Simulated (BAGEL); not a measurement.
# PBE0/def2-SVP (density fitting with qzvpp-jkfit) run of CH3ClF2Si (SMILES C[Si](F)(F)Cl)

Aim: the energy change on altering one bond length of CH3ClF2Si at PBE0/def2-SVP (density fitting with qzvpp-jkfit), from 2 runs. 

The results are computed with BAGEL 1.2.2.

5 further runs of the same task are left out: 3 that didn't finish, 2 set aside as unsound or not needed.

### Step 1. The system as given

CH3ClF2Si has 8 atoms, charge 0, and is taken as a singlet. As SMILES, `C[Si](F)(F)Cl`. The shape is that of a PBE0-D4/def2-TZVP optimisation.

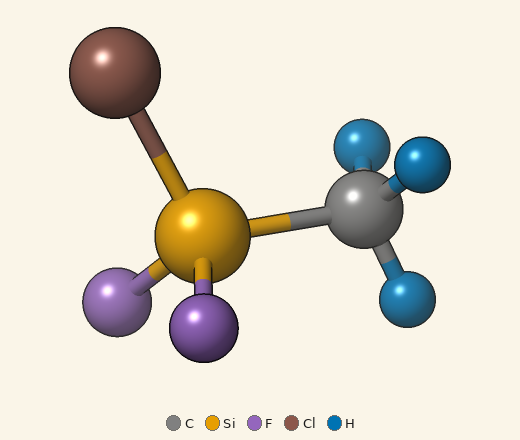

The structure, seen from a chosen angle (carbon grey, silicon amber, fluorine purple, chlorine brown, hydrogen blue).

### Step 2. The energy at PBE0/def2-SVP (density fitting with qzvpp-jkfit)

File job.json:

```json
{ "bagel": [

{
  "title": "molecule",
  "basis": "svp",
  "df_basis": "qzvpp-jkfit",
  "angstrom": "true",
  "geometry": [
    { "atom": "C", "xyz": [   -0.808500,   -0.299000,    0.512200 ] },
    { "atom": "Si", "xyz": [    0.690600,    0.151400,   -0.439200 ] },
    { "atom": "F", "xyz": [    1.987000,   -0.472300,    0.219100 ] },
    { "atom": "F", "xyz": [    0.616200,   -0.415600,   -1.914200 ] },
    { "atom": "Cl", "xyz": [    0.963100,    2.158500,   -0.560900 ] },
    { "atom": "H", "xyz": [   -0.917100,   -1.385400,    0.549800 ] },
    { "atom": "H", "xyz": [   -0.740200,    0.080400,    1.533400 ] },
    { "atom": "H", "xyz": [   -1.698800,    0.124800,    0.044100 ] }
  ]
},
{ "title": "ks", "xc_func": "pbe0" },
{ "title": "print", "file": "orbitals.molden", "orbitals": "true" }

]}
```

On the command line:

```
$ BAGEL_NUM_THREADS=1 BAGEL job.json > job.out
```

What it wrote:

```text
* using 1 threads per process

  ===============================================================
  ===============================================================

  *** Geometry ***

  { "atom" : "C", "xyz" : [     -1.527844,     -0.565028,      0.967918 ] },
  { "atom" : "Si", "xyz" : [      1.305045,      0.286105,     -0.829968 ] },
  { "atom" : "F", "xyz" : [      3.754886,     -0.892518,      0.414039 ] },
  { "atom" : "F", "xyz" : [      1.164449,     -0.785370,     -3.617314 ] },
  { "atom" : "Cl", "xyz" : [      1.819995,      4.078974,     -1.059947 ] },
  { "atom" : "H", "xyz" : [     -1.733068,     -2.618027,      1.038971 ] },
  { "atom" : "H", "xyz" : [     -1.398775,      0.151934,      2.897706 ] },
  { "atom" : "H", "xyz" : [     -3.210267,      0.235838,      0.083337 ] },

  Number of auxiliary basis functions:      539

  Since a DF basis is specified, we compute 2- and 3-index integrals:
    o Being stored without compression. Storage requirement is 0.037 GB

  Number of basis functions:       93
  Number of electrons      :       58

    * METHOD: MOLECULE                             0.51

  *** Kohn-Sham DFT ***

    * Removing 15697 points whose weight is below 1.00e-10
    * Grid points: 103551

  === Nuclear Repulsion ===
   314.8409167045

       - DIIS with orbital gradients will be used.

  === KS iteration (pbe0 / svp) ===
      0       -951.25740591          0.10569460           0.72
      1       -843.21509800          0.18051471           0.61
      2       -911.03848430          0.12366555           0.61
      3       -979.13997117          0.11303314           0.61
      4       -984.78598170          0.05536752           0.62
      5       -986.69458461          0.05436356           0.62
      6       -988.07090722          0.02782600           0.64
      7       -988.40140589          0.01500175           0.62
      8       -988.53469432          0.00389815           0.61
      9       -988.54811337          0.00142482           0.61
     10       -988.54993168          0.00025204           0.64
     11       -988.54996759          0.00006779           0.65
     12       -988.54997101          0.00001229           0.65
     13       -988.54997108          0.00000923           0.67
     14       -988.54997113          0.00000176           0.64
     15       -988.54997114          0.00000037           0.62
     16       -988.54997114          0.00000022           0.61
     17       -988.54997114          0.00000006           0.63
     18       -988.54997114          0.00000002           0.62
     19       -988.54997114          0.00000000           0.62
    * SCF iteration converged.

    * Permanent dipole moment:
           (    0.752740,     0.158016,    -0.479258) a.u.

    * METHOD: KS                                  13.55

    * METHOD: PRINT                                0.02

  ===============================================================
```

It took 14 s on 1 thread of Intel Xeon Platinum 8259CL at 2.50GHz (Skylake/Cascade Lake), shared host; peak memory 0.49 GiB.

### Step 3. The distorted shape at the same level

File input.json:

```json
{ "bagel": [

{
  "title": "molecule",
  "basis": "svp",
  "df_basis": "qzvpp-jkfit",
  "angstrom": "true",
  "geometry": [
    { "atom": "C", "xyz": [   -0.828990,   -0.412819,    0.205841 ] },
    { "atom": "Si", "xyz": [    0.670110,    0.037581,   -0.745559 ] },
    { "atom": "F", "xyz": [    1.966510,   -0.586119,   -0.087259 ] },
    { "atom": "F", "xyz": [    0.595710,   -0.529419,   -2.220559 ] },
    { "atom": "Cl", "xyz": [    0.942610,    2.044681,   -0.867259 ] },
    { "atom": "H", "xyz": [   -0.937590,   -1.499219,    0.243441 ] },
    { "atom": "H", "xyz": [   -0.740200,    0.080400,    1.533400 ] },
    { "atom": "H", "xyz": [   -1.719290,    0.010981,   -0.262259 ] }
  ]
},
{ "title": "ks", "xc_func": "pbe0" },
{ "title": "print", "file": "orbitals.molden", "orbitals": "true" }

]}
```

On the command line:

```
$ BAGEL_NUM_THREADS=1 BAGEL input.json > input.out
```

What it wrote:

```text
* using 1 threads per process

  ===============================================================
  ===============================================================

  *** Geometry ***

  { "atom" : "C", "xyz" : [     -1.566564,     -0.780115,      0.388983 ] },
  { "atom" : "Si", "xyz" : [      1.266324,      0.071018,     -1.408902 ] },
  { "atom" : "F", "xyz" : [      3.716165,     -1.107604,     -0.164896 ] },
  { "atom" : "F", "xyz" : [      1.125729,     -1.000457,     -4.196248 ] },
  { "atom" : "Cl", "xyz" : [      1.781275,      3.863887,     -1.638882 ] },
  { "atom" : "H", "xyz" : [     -1.771788,     -2.833113,      0.460037 ] },
  { "atom" : "H", "xyz" : [     -1.398775,      0.151934,      2.897706 ] },
  { "atom" : "H", "xyz" : [     -3.248987,      0.020751,     -0.495598 ] },

  Number of auxiliary basis functions:      539

  Since a DF basis is specified, we compute 2- and 3-index integrals:
    o Being stored without compression. Storage requirement is 0.037 GB

  Number of basis functions:       93
  Number of electrons      :       58

    * METHOD: MOLECULE                             0.42

  *** Kohn-Sham DFT ***

    * Removing 15306 points whose weight is below 1.00e-10
    * Grid points: 103942

  === Nuclear Repulsion ===
   313.5599790674

       - DIIS with orbital gradients will be used.

  === KS iteration (pbe0 / svp) ===
      0       -951.67196435          0.10542665           0.71
      1       -844.95805241          0.18323367           0.61
      2       -911.73825032          0.12360636           0.62
      3       -977.04301034          0.12306886           0.62
      4       -982.35002938          0.06605461           0.60
      5       -986.61823584          0.05341995           0.60
      6       -988.06663421          0.02667069           0.60
      7       -988.35492474          0.01508714           0.61
      8       -988.49523775          0.00453634           0.60
      9       -988.50959234          0.00218283           0.72
     10       -988.51297839          0.00055013           0.61
     11       -988.51313691          0.00020491           0.61
     12       -988.51317005          0.00002573           0.64
     13       -988.51317050          0.00000811           0.68
     14       -988.51317052          0.00000495           0.60
     15       -988.51317054          0.00000062           0.60
     16       -988.51317054          0.00000015           0.70
     17       -988.51317054          0.00000007           0.63
     18       -988.51317054          0.00000004           0.59
     19       -988.51317054          0.00000001           0.60
    * SCF iteration converged.

    * Permanent dipole moment:
           (    0.754943,     0.170321,    -0.446237) a.u.

    * METHOD: KS                                  13.51

    * METHOD: PRINT                                0.02

  ===============================================================
```

Wall time 14 s (1 thread of Intel Xeon Platinum 8259CL at 2.50GHz (Skylake/Cascade Lake), shared host); peak memory 0.49 GiB.

### Step 4. What came out

Level: PBE0/def2-SVP (density fitting with qzvpp-jkfit).

| quantity | value |
| --- | --- |
| first shape: total energy | -988.54997 Eh |
| first shape: dipole moment | 2.30 D |
| first shape: HOMO energy | -9.51 eV |
| first shape: LUMO energy | 1.36 eV |
| first shape: HOMO–LUMO gap | 10.87 eV |
| distorted shape: total energy | -988.51317 Eh |
| distorted shape: dipole moment | 2.27 D |
| distorted shape: HOMO energy | -9.51 eV |
| distorted shape: LUMO energy | 0.21 eV |
| distorted shape: HOMO–LUMO gap | 9.72 eV |
| energy change with the C1–H7 bond stretched from 1.092 to 1.419 Å | 1.001 eV |

In words: With the C1–H7 bond stretched from 1.092 to 1.419 Å the energy rises by 1.00 eV (23 kcal/mol). The first shape isn't relaxed at this level, so the change isn't measured from a minimum.
